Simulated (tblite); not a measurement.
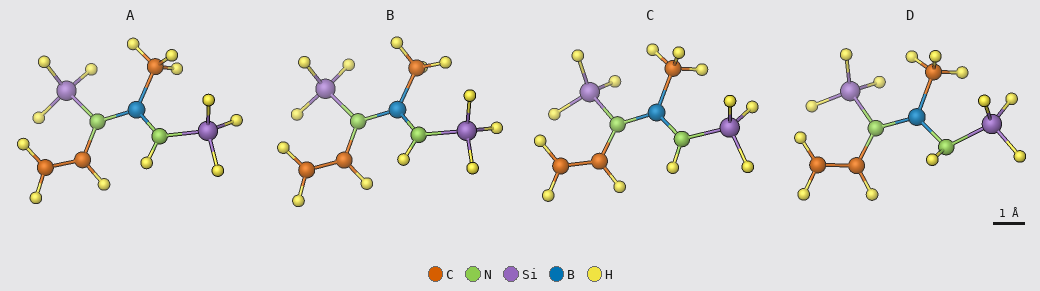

4 geometries from one relaxation of C3H13BN2Si2, in shuffled order. Style: ball-and-stick. Shown at a tilt.

All numbers below come from tblite 0.8.0, GFN2-xTB geometry optimisation, gas phase. 

Order the frames from highest to lowest energy.

D, C, A, B. They are steps 0, 21, 91, 145, at +1.431 eV, +0.132 eV, +0.021 eV relative to the last. Over 145 geometry steps the energy falls by 1.431 eV. The atom that moves furthest after the best rigid fit is an H atom (1.33 Å). Largest moves by element: H 1.33 Å, N 0.53 Å, Si 0.42 Å, C 0.41 Å, B 0.27 Å. Some distances before and after: B–N 1.496 → 1.415 Å, B–N 1.511 → 1.440 Å, N–Si 1.811 → 1.748 Å, H–N 1.070 → 1.009 Å. Among the angles between lasting bonds that change: B–N–Si 112.6° → 131.0°, B–N–H 106.0° → 115.2°, N–C–H 123.5° → 114.4°. Among other motions, groups turn about B–C by about 70°, B–N by about 20°. The run took 2.4 s on 1 thread of Arm Neoverse N1, on a shared host.
